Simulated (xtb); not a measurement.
## Molecular dynamics of C$_{2}$H$_{7}$FGe (part 1 of 2)

System: C$_{2}$H$_{7}$FGe.
Method: GFN1-xTB, GBSA solvent h2o (xtb 6.7.1).

The dynamics carries a metadynamics bias. The geometry was optimised with GFN2-xTB.

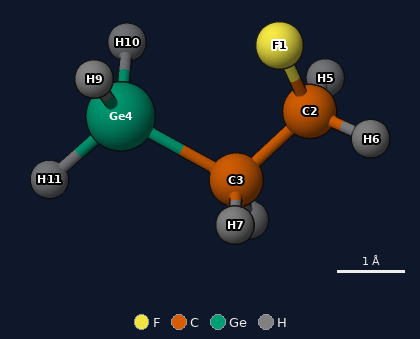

Fig. 1: The input geometry (ball-and-stick view, seen at a tilt; atoms are numbered from 1 in the order of the input). Sticks mark near contacts. Bond lengths as drawn: C–C 1.51 Å, C–F 1.38 Å, C–Ge 1.98 Å, C–H 1.09 Å and Ge–H 1.49 to 1.50 Å.

## Input file (mol.json)
```
{
 "schema_name": "qcschema_molecule",
 "schema_version": 2,
 "symbols": [
  "F",
  "C",
  "C",
  "Ge",
  "H",
  "H",
  "H",
  "H",
  "H",
  "H",
  "H"
 ],
 "geometry": [
  -2.24901975,
  2.55354912,
  0.65734123,
  0.36261955,
  2.55532546,
  0.59902428,
  1.28318073,
  -0.14080349,
  0.86893387,
  -0.97848129,
  -2.36741109,
  -1.11529746,
  0.88883268,
  3.35798663,
  -1.23142113,
  0.99170937,
  3.80216676,
  2.12420334,
  1.23406675,
  -0.71291808,
  2.8482897,
  3.23685519,
  -0.26924818,
  0.23387251,
  -3.49436817,
  -2.61946276,
  0.11119149,
  -1.3220146,
  -1.32503816,
  -3.7149559,
  0.1703966,
  -4.94206845,
  -1.34227247
 ],
 "molecular_charge": 0,
 "molecular_multiplicity": 1
}
```

## File xtb.inp
```
$md
   temp=200
   time=0.1
   step=1
   dump=4
   hmass=1
   shake=0
$metadyn
   kpush=0.11
   alp=0.6
$wall
   potential=logfermi
   sphere: 9.5, all
$end
```

Launched with:
```bash
xtb mol.json --gfn 1 --input xtb.inp --metadyn 10 --gbsa h2o reference -P 1 > mol.out 2> xtb.err
```

## What the program printed
```
* xtb version 6.7.1
   ID    Z sym.   atoms
    1    9 F      1
    2    6 C      2, 3
    3   32 Ge     4
    4    1 H      5-11
spherical wallpotential with radius    5.0271840 Å

           -------------------------------------------------
          |                Calculation Setup                |
           -------------------------------------------------

          program call               : xtb mol.json --gfn 1 --input xtb.inp --metadyn 10 --gbsa h2o reference -P 1
          coordinate file            : mol.json
          omp threads                :                     1

           -------------------------------------------------
          |                 G F N 1 - x T B                 |
           -------------------------------------------------

      * Hamiltonian:
        H0-scaling (s, p, d)           1.850000    2.250000    2.000000
        zeta-weighting                 0.000000
      * Dispersion:
        s8                             2.400000
        a1                             0.630000
        a2                             5.000000
        s9                             0.000000
      * Repulsion:
        kExp                           1.500000
        rExp                           1.000000
      * Coulomb:
        alpha                          2.000000
        third order                    atomic
        anisotropic                    false
      * Halogen bond correction:
        rad-scale                      1.300000
        damping                        0.440000

      * Solvation model:               GBSA
        Solvent                        h2o
        Parameter file                 internal GFN1-xTB/GBSA
        Dielectric constant                7.8500E+01
        Reference state                gsolv=reference [X=1]
        Free energy shift                  3.0380E-03 Eh       1.9064E+00 kcal/mol
        Temperature                        2.0000E+02 K
        Density                            9.9800E-01 kg/L
        Solvent mass                       1.8000E+01 g/mol
        Interaction kernel             Still
        Born radius scaling (c1)           1.5808E+00
        Born radii integrator          GBOBC
        Born offset                        1.3596E-02 a0       2.5692E-02 AA
        H-bond correction              true
        Ion screening                  false
        Surface tension                    1.0000E-05 Eh       1.5569E+01 dyn/cm
        Grid points                               230 per atom

          ...................................................
          :                      SETUP                      :
          :.................................................:
          :  # basis functions                  36          :
          :  # atomic orbitals                  35          :
          :  # shells                           23          :
          :  # electrons                        26          :
          :  # halogen bonds                     0          :
          :  max. iterations                   250          :
          :  Hamiltonian                  GFN1-xTB          :
          :  restarted?                      false          :
          :  GBSA solvation                   true          :
          :  PC potential                    false          :
          :  electronic temp.          300.0000000     K    :
          :  accuracy                    1.0000000          :
          :  -> integral cutoff          0.2500000E+02      :
          :  -> integral neglect         0.1000000E-07      :
          :  -> SCF convergence          0.1000000E-05 Eh   :
          :  -> wf. convergence          0.2000000E-04 e    :
          :  Broyden damping             0.4000000          :
          :  net charge                          0          :
          :  unpaired electrons                  0          :
          ...................................................

 iter      E             dE          RMSdq      gap      omega  full diag
   1    -14.8039934 -0.148040E+02  0.646E+00    7.28       0.0  T
   2    -14.8936030 -0.896096E-01  0.368E+00    5.06       1.0  T
   3    -14.8792863  0.143167E-01  0.198E+00    7.13       1.0  T
   4    -14.9150192 -0.357328E-01  0.288E-01    5.89       1.0  T
   5    -14.9152417 -0.222504E-03  0.649E-02    5.92       1.0  T
   6    -14.9152429 -0.120562E-05  0.260E-02    5.95       1.2  T
   7    -14.9152514 -0.849647E-05  0.935E-03    5.93       3.2  T
   8    -14.9152520 -0.611205E-06  0.209E-03    5.93      14.4  T
   9    -14.9152520 -0.382985E-07  0.107E-03    5.93      28.3  T
  10    -14.9152520 -0.164707E-07  0.959E-05    5.93     314.4  T
  11    -14.9152520 -0.114833E-09  0.196E-05    5.93    1540.8  T

   *** convergence criteria satisfied after 11 iterations ***

         #    Occupation            Energy/Eh            Energy/eV
      -------------------------------------------------------------
         1        2.0000           -0.8630585             -23.4850
       ...           ...                  ...                  ...
         7        2.0000           -0.5708380             -15.5333
         8        2.0000           -0.5369028             -14.6099
         9        2.0000           -0.5067649             -13.7898
        10        2.0000           -0.4975741             -13.5397
        11        2.0000           -0.4832879             -13.1509
        12        2.0000           -0.4824866             -13.1291
        13        2.0000           -0.4571123             -12.4387 (HOMO)
        14                         -0.2392699              -6.5109 (LUMO)
        15                         -0.2351424              -6.3986
        16                         -0.2039781              -5.5505
        17                         -0.1940376              -5.2800
        18                         -0.1754084              -4.7731
       ...                                ...                  ...
        35                          0.5224669              14.2170
      -------------------------------------------------------------
                  HL-Gap            0.2178424 Eh            5.9278 eV
             Fermi-level           -0.3481911 Eh           -9.4748 eV

 SCC (total)                   0 d,  0 h,  0 min,  0.007 sec
 SCC setup                      ...        0 min,  0.000 sec (  3.615%)
 Dispersion                     ...        0 min,  0.000 sec (  0.437%)
 classical contributions        ...        0 min,  0.000 sec (  0.219%)
 integral evaluation            ...        0 min,  0.001 sec ( 22.472%)
 iterations                     ...        0 min,  0.002 sec ( 31.837%)
 molecular gradient             ...        0 min,  0.003 sec ( 40.042%)
 printout                       ...        0 min,  0.000 sec (  1.188%)

         :::::::::::::::::::::::::::::::::::::::::::::::::::::
         ::                     SUMMARY                     ::
         :::::::::::::::::::::::::::::::::::::::::::::::::::::
         :: total energy             -14.802482440880 Eh    ::
         :: total w/o Gsasa/hb       -14.806444008240 Eh    ::
         :: gradient norm              0.015558428127 Eh/a0 ::
         :: HOMO-LUMO gap              5.927793047540 eV    ::
         ::.................................................::
         :: SCC energy               -14.915252034523 Eh    ::
         :: -> electrostatic           0.042537120302 Eh    ::
         :: -> Gsolv                  -0.001054229110 Eh    ::
         ::    -> Gelec               -0.005015796471 Eh    ::
         ::    -> Gsasa                0.001926568511 Eh    ::
         ::    -> Ghb                 -0.001003011477 Eh    ::
         ::    -> Gshift               0.003038010327 Eh    ::
         :: repulsion energy           0.115840660178 Eh    ::
         :: dispersion energy         -0.003071066535 Eh    ::
         :: halogen bond corr.         0.000000000000 Eh    ::
         :: add. restraining           0.000000000000 Eh    ::
         :: total charge               0.000000000000 e     ::
         :::::::::::::::::::::::::::::::::::::::::::::::::::::

           -------------------------------------------------
          |                Property Printout                |
           -------------------------------------------------

    * Orbital Energies and Occupations

         #    Occupation            Energy/Eh            Energy/eV
      -------------------------------------------------------------
         1        2.0000           -0.8630585             -23.4850
         2        2.0000           -0.6789060             -18.4740
         3        2.0000           -0.6632102             -18.0469
         4        2.0000           -0.6255026             -17.0208
         5        2.0000           -0.5991369             -16.3033
         6        2.0000           -0.5936369             -16.1537
         7        2.0000           -0.5708380             -15.5333
         8        2.0000           -0.5369028             -14.6099
         9        2.0000           -0.5067649             -13.7898
        10        2.0000           -0.4975741             -13.5397
        11        2.0000           -0.4832879             -13.1509
        12        2.0000           -0.4824866             -13.1291
        13        2.0000           -0.4571123             -12.4387 (HOMO)
        14                         -0.2392699              -6.5109 (LUMO)
        15                         -0.2351424              -6.3986
        16                         -0.2039781              -5.5505
        17                         -0.1940376              -5.2800
        18                         -0.1754084              -4.7731
        19                         -0.1204899              -3.2787
        20                         -0.0943913              -2.5685
        21                         -0.0888503              -2.4177
        22                         -0.0770200              -2.0958
        23                         -0.0673940              -1.8339
        24                         -0.0535963              -1.4584
       ...                                ...                  ...
        35                          0.5224669              14.2170
      -------------------------------------------------------------
                  HL-Gap            0.2178424 Eh            5.9278 eV
             Fermi-level           -0.3481911 Eh           -9.4748 eV

  Mulliken/CM5 charges         n(s)   n(p)   n(d)
     1F    -0.29290 -0.32338   1.818  5.475  0.000
     2C     0.21042  0.12645   1.034  2.755  0.000
     3C    -0.14504 -0.23698   1.069  3.077  0.000
     4Ge    0.11494 -0.10316   1.429  2.167  0.289
     5H     0.04511  0.10167   0.955  0.000  0.000
     6H     0.04833  0.10370   0.952  0.000  0.000
     7H     0.06534  0.12192   0.935  0.000  0.000
     8H     0.07188  0.12782   0.928  0.000  0.000
     9H    -0.03487  0.03295   1.035  0.000  0.000
    10H    -0.04001  0.02663   1.040  0.000  0.000
    11H    -0.04320  0.02237   1.043  0.000  0.000

Wiberg/Mayer (AO) data.
largest (>0.10) Wiberg bond orders for each atom

 ---------------------------------------------------------------------------
     #   Z sym  total        # sym  WBO       # sym  WBO       # sym  WBO
 ---------------------------------------------------------------------------
     1   9 F    1.043 --     2 C    0.868     4 Ge   0.102
     2   6 C    3.849 --     3 C    1.017     6 H    0.974     5 H    0.972
                             1 F    0.868
     3   6 C    3.976 --     2 C    1.017     4 Ge   0.981     7 H    0.940
                             8 H    0.934
     4  32 Ge   3.943 --     3 C    0.981     9 H    0.918    10 H    0.917
                            11 H    0.916     1 F    0.102
     5   1 H    1.014 --     2 C    0.972
     6   1 H    1.014 --     2 C    0.974
     7   1 H    0.998 --     3 C    0.940
     8   1 H    0.995 --     3 C    0.934
     9   1 H    0.999 --     4 Ge   0.918
    10   1 H    0.995 --     4 Ge   0.917
    11   1 H    0.996 --     4 Ge   0.916
 ---------------------------------------------------------------------------

Topologies differ in total number of bonds
Writing topology from bond orders to xtbtopo.mol

 dipole moment from electron density (au)
     X       Y       Z
   1.1930   0.3154   0.2424  total (Debye):    3.196

           -------------------------------------------------
          | TOTAL ENERGY              -14.802482440880 Eh   |
          | GRADIENT NORM               0.015558428127 Eh/α |
          | HOMO-LUMO GAP               5.927793047540 eV   |
           -------------------------------------------------
           -------------------------------------------------
          |                  Meta Dynamics                  |
           -------------------------------------------------
 trajectories on xtb.trj or xtb.trj.<n>

 MD time /ps        :    0.10
 dt /fs             :    1.00
 SCC accuracy       :    2.00
 temperature /K     :  200.00
 max steps          :   100
 block length (av.) :  5000
 dumpstep(trj) /fs  :    4.00     4
 dumpstep(coords)/fs: 1000.00  1000
 H atoms mass (amu) :     1
 # deg. of freedom  :    33
 SHAKE off
 Berendsen THERMOSTAT on
 --- metadynamics parameter ---
 kpush  :    0.110
 alpha  :    0.600
 update :      10
         time (ps)    <Epot>      Ekin   <T>   T     Etot
      0    0.00      0.00000   0.0304    0.    0.   -14.77043
 average properties
 Epot               :  -14.612312448398962
 Epot (accurate SCC):  -14.757171665636768
 Ekin               :   3.2638924064260548E-002
 Etot               :  -14.579673524334702
 T                  :   624.64041033511501
 normal exit of md()

------------------------------------------------------------------------
------------------------------------------------------------------------
 total:
 *  cpu-time:     0 d,  0 h,  0 min,  0.548 sec
 * ratio c/w:     1.000 speedup
 SCF:
 *  cpu-time:     0 d,  0 h,  0 min,  0.007 sec
 * ratio c/w:     1.000 speedup
 MD:
 *  cpu-time:     0 d,  0 h,  0 min,  0.536 sec
 * ratio c/w:     1.000 speedup
```

## Standard error
```
normal termination of xtb
```

## Trajectory as extended XYZ (Å, eV, eV/Å), 25 frames, from step=0 to step=24
```
11
Properties=species:S:1:pos:R:3 step=0 time_fs=0.0 energy=-402.75117
F    -1.1901    1.3513    0.3478
C     0.1919    1.3522    0.3170
C     0.6790   -0.0745    0.4598
Ge   -0.5178   -1.2528   -0.5902
H     0.4703    1.7770   -0.6516
H     0.5248    2.0120    1.1241
H     0.6530   -0.3773    1.5072
H     1.7129   -0.1425    0.1238
H    -1.8491   -1.3862    0.0588
H    -0.6996   -0.7012   -1.9659
H     0.0902   -2.6152   -0.7103
11
Properties=species:S:1:pos:R:3 step=1 time_fs=4.0 energy=-402.25322
F    -1.1999    1.3594    0.3443
C     0.1821    1.3570    0.3192
C     0.6882   -0.0991    0.4577
Ge   -0.5118   -1.2513   -0.5905
H     0.3890    1.6759   -0.7229
H     0.6083    2.0827    1.0355
H     0.5555   -0.3205    1.5004
H     1.7691   -0.0643    0.0785
H    -1.8138   -1.2937   -0.0187
H    -0.7887   -0.5968   -1.8786
H    -0.0314   -2.6976   -0.8042
```
